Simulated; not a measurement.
## Run report: GeH₃Cl₂O₃, geometry relaxation (part 1 of 2)

- system: GeH₃Cl₂O₃, multiplicity 2
- method: UKS PBE/def2-SVP

The input holds or restrains some coordinates. It belongs to a series of runs on one base structure; here: pulled along the bonds that form and break, towards end B. Figures and captions count atoms from 1; the log counts them from 0 in places.

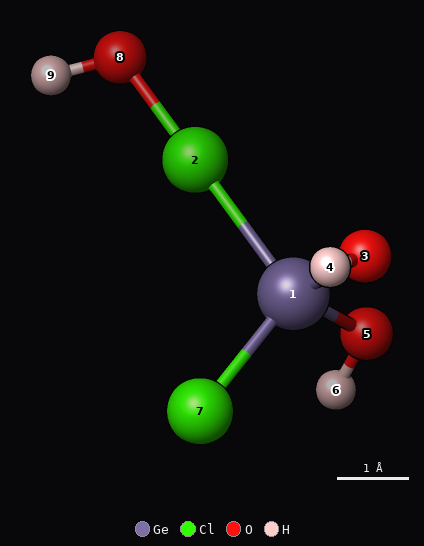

Fig. 1: The structure as given in the input (ball-and-stick view, seen at an oblique angle; atoms are numbered from 1 in the order of the input). Sticks mark near contacts.

**Input file**
```yaml
crystal:
  periodic: [false, false, false]
  atoms:
    - { symbol: Ge, position_ang: [0.0, 0.0, 0.0] }
    - { symbol: Cl, position_ang: [0.0, 0.0, 2.47] }
    - { symbol: O, position_ang: [1.6691, 0.0, -0.5894] }
    - { symbol: H, position_ang: [1.9855, -0.9521, -0.7061] }
    - { symbol: O, position_ang: [-0.8337, 1.4443, -0.5894] }
    - { symbol: H, position_ang: [-1.7915, 1.2136, -0.8118] }
    - { symbol: Cl, position_ang: [-1.0456, -1.8115, -0.7393] }
    - { symbol: O, position_ang: [0.0, 0.0, 4.36] }
    - { symbol: H, position_ang: [-0.5144, -0.8011, 4.6971] }
magnetization:
  spin_polarized: true
  initial_magnetization: 1
basis:
  gaussian: { orbitals: def2-SVP }
hamiltonian:
  xc: pbe
relax:
  f_tol: 0.15
  max_steps: 25
  restrain:
    - { distance: [1, 7], at: 1.59, k: 30.0 }
    - { distance: [0, 1], at: 3.42, k: 30.0 }
output:
  orbitals: {}
```

Machine: 4 threads of AMD EPYC (Zen 3), 32 GiB of memory available, shared host.

Command:
```bash
dft run input.yaml --threads 4 --pin off --max-ram 5120MiB --backend cpu --events-out ev --progress --plain --runs-dir out
```

**Output**
```
The last accepted step is kept in [file] (removed where the run ends without a failure and the disk answers)
Engine: dft, x86_64-unknown-linux-gnu
Functional definition: PBE
  parameter kappa = 0.804
  parameter beta = 0.06672455060314922
  exchange = pbe_x(kappa = kappa, mu = beta*pi^2/3)
  correlation = pbe_c(beta = beta)
1344 factors; their error is unknown
mean field evaluation 1: about -87692.8674 eV, gradient 6.6e1 eV
mean field evaluation 2: about -87509.3294 eV, gradient 1.8e2 eV
mean field evaluation 4: about -87706.4454 eV, gradient 2.1e1 eV
mean field evaluation 8: about -87708.6383 eV, gradient 3.6e-1 eV
mean field evaluation 16: about -87708.5660 eV, gradient 1.0e-2 eV
mean field evaluation 32: about -87708.4032 eV, gradient 1.5e0 eV
mean field -87708.56599404 eV, -3223.2303492795 hartree, gradient 1.6e-5 eV, S^2 0.755520; 3 other end points of the search recorded, 0 dependent functions left out
the calculation of the forces begins
reference -87708.56602899 eV, -3223.2303505642 hartree; 47, 46 occupied and 78, 79 virtual orbitals, 1344 factors
relax step   1: F+E_penalty+E_count = -87708.56599404 eV  Δ(F+E_penalty+E_count) = +0.000e0 eV  max|allowed force component| = 1.977e0 eV/Å  E_restraint = 14.88750000 eV  max|allowed force component, restraints' pulls added| = 3.552e1 eV/Å  Δτ_max = 0.0000 Å  (84 SCF iters, accepted)
  distance Cl 1 - O 7 = 1.8900 Å
  distance Ge 0 - Cl 1 = 2.4700 Å
these checks for a lower state are left out or cut short: starts, cluster_reference, orbital_swaps, neighbouring_geometries, increment
1344 factors; their error is unknown
mean field -87708.06421140 eV, -3223.2119091079 hartree, gradient 1.0e-5 eV, S^2 0.752580; 0 other end points of the search recorded, 0 dependent functions left out
[... from here on the field's lines of each further geometry are left out, up to the last ...]
relax step   2: F+E_penalty+E_count = -87708.06421140 eV  Δ(F+E_penalty+E_count) = +5.018e-1 eV  max|allowed force component| = 2.359e0 eV/Å  E_restraint = 5.08071810 eV  max|allowed force component, restraints' pulls added| = 1.934e1 eV/Å  Δτ_max = 0.1943 Å  (39 SCF iters, accepted)
relax step   3: F+E_penalty+E_count = -87707.42396746 eV  Δ(F+E_penalty+E_count) = +6.402e-1 eV  max|allowed force component| = 4.688e0 eV/Å  E_restraint = 0.67140532 eV  max|allowed force component, restraints' pulls added| = 3.917e0 eV/Å  Δτ_max = 0.1946 Å  (38 SCF iters, accepted)
relax step   4: F+E_penalty+E_count = -87707.89190333 eV  Δ(F+E_penalty+E_count) = -4.679e-1 eV  max|allowed force component| = 2.890e0 eV/Å  E_restraint = 0.10436674 eV  max|allowed force component, restraints' pulls added| = 7.971e-1 eV/Å  Δτ_max = 0.1942 Å  (35 SCF iters, accepted)
relax step   5: F+E_penalty+E_count = -87708.06743858 eV  Δ(F+E_penalty+E_count) = -1.755e-1 eV  max|allowed force component| = 2.172e0 eV/Å  E_restraint = 0.08521341 eV  max|allowed force component, restraints' pulls added| = 9.662e-1 eV/Å  Δτ_max = 0.1947 Å  (36 SCF iters, accepted)
relax step   6: F+E_penalty+E_count = -87708.08381656 eV  Δ(F+E_penalty+E_count) = -1.638e-2 eV  max|allowed force component| = 2.226e0 eV/Å  E_restraint = 0.07103816 eV  max|allowed force component, restraints' pulls added| = 3.870e-1 eV/Å  Δτ_max = 0.0316 Å  (33 SCF iters, accepted)
relax step   7: F+E_penalty+E_count = -87708.09211639 eV  Δ(F+E_penalty+E_count) = -8.300e-3 eV  max|allowed force component| = 2.194e0 eV/Å  E_restraint = 0.06848398 eV  max|allowed force component, restraints' pulls added| = 4.304e-1 eV/Å  Δτ_max = 0.0934 Å  (32 SCF iters, accepted)
relax step   8: F+E_penalty+E_count = -87708.10780208 eV  Δ(F+E_penalty+E_count) = -1.569e-2 eV  max|allowed force component| = 2.104e0 eV/Å  E_restraint = 0.07297281 eV  max|allowed force component, restraints' pulls added| = 2.678e-1 eV/Å  Δτ_max = 0.0467 Å  (34 SCF iters, accepted)
relax step   9: F+E_penalty+E_count = -87708.12961273 eV  Δ(F+E_penalty+E_count) = -2.181e-2 eV  max|allowed force component| = 1.909e0 eV/Å  E_restraint = 0.09133540 eV  max|allowed force component, restraints' pulls added| = 5.251e-1 eV/Å  Δτ_max = 0.0927 Å  (34 SCF iters, accepted)
relax step  10: F+E_penalty+E_count = -87708.12015740 eV  Δ(F+E_penalty+E_count) = +9.455e-3 eV  max|allowed force component| = 2.052e0 eV/Å  E_restraint = 0.07628436 eV  max|allowed force component, restraints' pulls added| = 1.893e-1 eV/Å  Δτ_max = 0.0293 Å  (31 SCF iters, accepted)
relax step  11: F+E_penalty+E_count = -87708.11445001 eV  Δ(F+E_penalty+E_count) = +5.707e-3 eV  max|allowed force component| = 2.032e0 eV/Å  E_restraint = 0.06746614 eV  max|allowed force component, restraints' pulls added| = 5.001e-2 eV/Å  Δτ_max = 0.1437 Å  (35 SCF iters, accepted)
relax step  12: F+E_penalty+E_count = -87708.13509428 eV  Δ(F+E_penalty+E_count) = -2.064e-2 eV  max|allowed force component| = 1.841e0 eV/Å  E_restraint = 0.10480750 eV  max|allowed force component, restraints' pulls added| = 8.238e-1 eV/Å  Δτ_max = 0.1978 Å  (39 SCF iters, rejected (line search))
relax step  13: F+E_penalty+E_count = -87708.11630182 eV  Δ(F+E_penalty+E_count) = -1.852e-3 eV  max|allowed force component| = 2.096e0 eV/Å  E_restraint = 0.07029805 eV  max|allowed force component, restraints' pulls added| = 4.849e-2 eV/Å  Δτ_max = 0.0965 Å  (35 SCF iters, accepted)
relax step  14: F+E_penalty+E_count = -87708.12531391 eV  Δ(F+E_penalty+E_count) = -9.012e-3 eV  max|allowed force component| = 1.925e0 eV/Å  E_restraint = 0.08016900 eV  max|allowed force component, restraints' pulls added| = 3.632e-1 eV/Å  Δτ_max = 0.0996 Å  (34 SCF iters, rejected (line search))
the calculation of the forces begins
reference -87708.11615940 eV, -3223.2138181616 hartree; 47, 46 occupied and 78, 79 virtual orbitals, 1344 factors
relax step  15: F+E_penalty+E_count = -87708.11612349 eV  Δ(F+E_penalty+E_count) = +1.783e-4 eV  max|allowed force component| = 2.087e0 eV/Å  E_restraint = 0.06878304 eV  max|allowed force component, restraints' pulls added| = 5.258e-2 eV/Å  Δτ_max = 0.0479 Å  (31 SCF iters, accepted)
  distance Cl 1 - O 7 = 1.6575 Å
  distance Ge 0 - Cl 1 = 3.4143 Å
1344 factors; their error is unknown
mean field evaluation 160: about -87705.4174 eV, gradient 5.5e0 eV
```

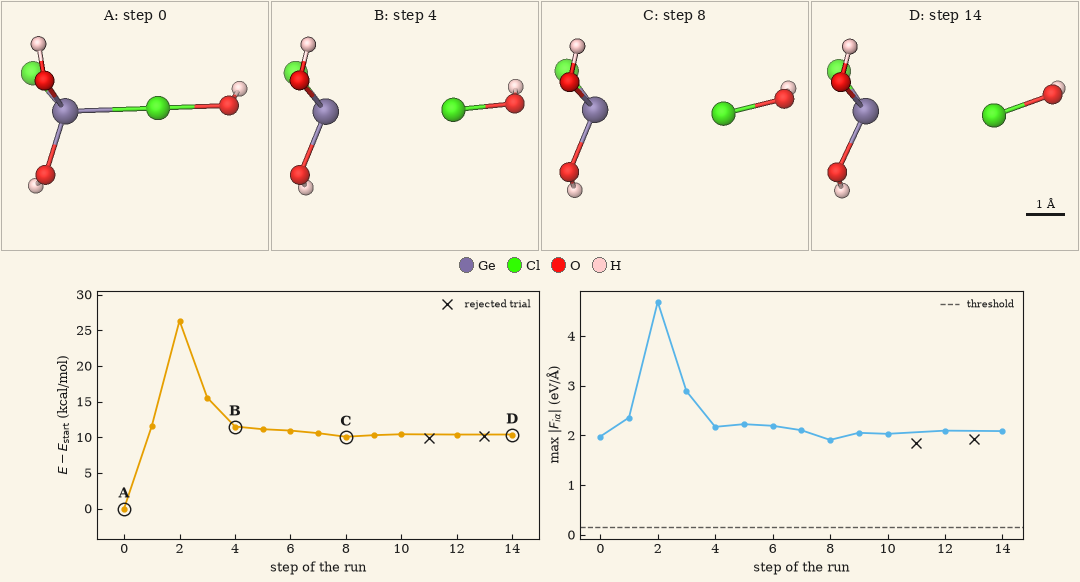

Fig. 2: Frames of the restrained relaxation (ball-and-stick view, seen at a tilt) above the curves, on which the letters mark them (the first geometry is step 0 here and step 1 in the log).

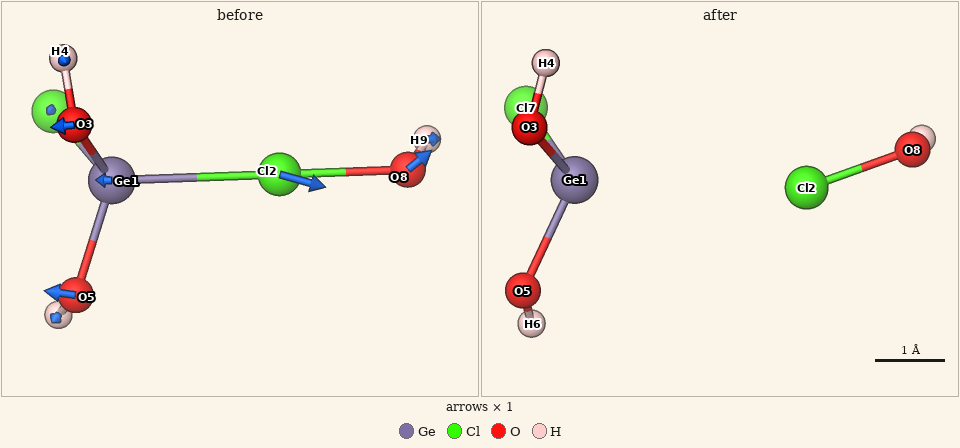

Fig. 3: Before (left) and after (right) the restrained relaxation, at one scale (ball-and-stick view, seen at a tilt). The blue arrows give the displacements, at true length. After 14 geometry steps the energy has risen by 10.4 kcal/mol. The largest force component goes from 2 to 2.1 eV/Å. The line search rejected the trial steps at points 11, 13 (counted from 0) and went back. The atom that moves furthest after the best rigid fit is Cl2 (0.72 Å). Largest moves by element: Cl 0.72 Å, O 0.49 Å, Ge 0.26 Å, H 0.24 Å. Among the contacts that change: Ge1–Cl2 2.470 → 3.414 Å, Cl2–O8 1.890 → 1.657 Å, O3–H4 1.010 → 0.977 Å, Ge1–O3 1.770 → 1.796 Å. Bonds break: Ge1–Cl2 (2.47 → 3.41 Å). Among the angles that change: O3–Ge1–O5 109.5° → 100.6°, Cl2–O8–H9 109.5° → 103.9°. (Atoms are counted from 1 in the order of the input.)

```
mean field -87708.11612349 eV, -3223.2138168419 hartree, gradient 6.5e-5 eV, S^2 0.751912; 2 other end points of the search recorded, 0 dependent functions left out
the calculation of the forces begins
reference -87708.11615940 eV, -3223.2138181616 hartree; 47, 46 occupied and 78, 79 virtual orbitals, 1344 factors
Total energy: -87708.11615940 eV, -3223.2138181616 hartree
Atom 0 at    -0.051361    -0.045628    -0.249830 Å, force    -0.013844    -0.013644     0.192496 eV/Å
Atom 1 at    -0.080539     0.205068     3.155136 Å, force    -0.267652     0.544418    -2.086609 eV/Å
Atom 2 at     1.601670    -0.009956    -0.950336 Å, force     0.015049     0.003039    -0.005027 eV/Å
Atom 3 at     2.102135    -0.804775    -0.680139 Å, force     0.003916    -0.003137     0.003497 eV/Å
Atom 4 at    -0.787332     1.374381    -1.068926 Å, force    -0.010936     0.025591    -0.018671 eV/Å
Atom 5 at    -1.753728     1.383336    -0.922286 Å, force    -0.003104     0.001824    -0.006816 eV/Å
Atom 6 at    -1.112104    -1.911812    -0.843747 Å, force     0.003095     0.002786     0.007939 eV/Å
Atom 7 at     0.149346    -0.244420     4.733852 Å, force     0.228184    -0.590452     1.907641 eV/Å
Atom 8 at    -0.598687    -0.852994     4.917376 Å, force     0.045291     0.029575     0.005551 eV/Å
Dipole moment:    -0.307797    -0.271212     0.354923 e Å
```

**Trajectory as extended XYZ (Å, eV, eV/Å), 12 of the 15 frames kept, from step=1 to step=15**
```
9
Properties=species:S:1:pos:R:3:forces:R:3 step=1 energy=-87708.56599
Ge    0.0000    0.0000    0.0000   -0.4475  -0.7927   0.9557
Cl    0.0000    0.0000    2.4700   -0.0145  -0.0269  -1.9772
O     1.6691    0.0000   -0.5894    0.6463  -1.1030  -0.3510
H     1.9855   -0.9521   -0.7061   -0.4398   1.2805   0.2356
O    -0.8337    1.4443   -0.5894   -1.2445  -0.0105  -0.4948
H    -1.7915    1.2136   -0.8118    1.2884   0.2860   0.3731
Cl   -1.0456   -1.8115   -0.7393    0.1485   0.2690   0.1094
O     0.0000    0.0000    4.3600   -0.3838  -0.5998   1.8977
H    -0.5144   -0.8011    4.6971    0.4468   0.6974  -0.7486
9
Properties=species:S:1:pos:R:3:forces:R:3 step=2 energy=-87708.06421
Ge   -0.0097   -0.0176   -0.1912   -0.1742  -0.4045   2.3589
Cl    0.0004    0.0005    2.6643   -0.1033  -0.1648  -1.8492
O     1.6924   -0.0026   -0.6025    1.0197  -0.5436  -0.8075
H     1.9862   -0.9458   -0.7056   -0.0616   0.6437   0.0990
O    -0.8475    1.4622   -0.6032   -0.9584   0.5876  -0.8912
H    -1.7872    1.2182   -0.8110    0.5233   0.3089   0.1552
Cl   -1.0515   -1.8216   -0.7480   -0.3462  -0.5835  -0.5335
O     0.0000    0.0000    4.3961   -0.1699  -0.2661   2.0079
H    -0.5138   -0.8001    4.6922    0.2707   0.4225  -0.5396
```

The PBE/def2-SVP relaxation behind this (9 atoms in its input) needed 65 s (wall time) on 4 threads of AMD EPYC 7R43 (Zen 3). The machine was shared, and the program was a development build.
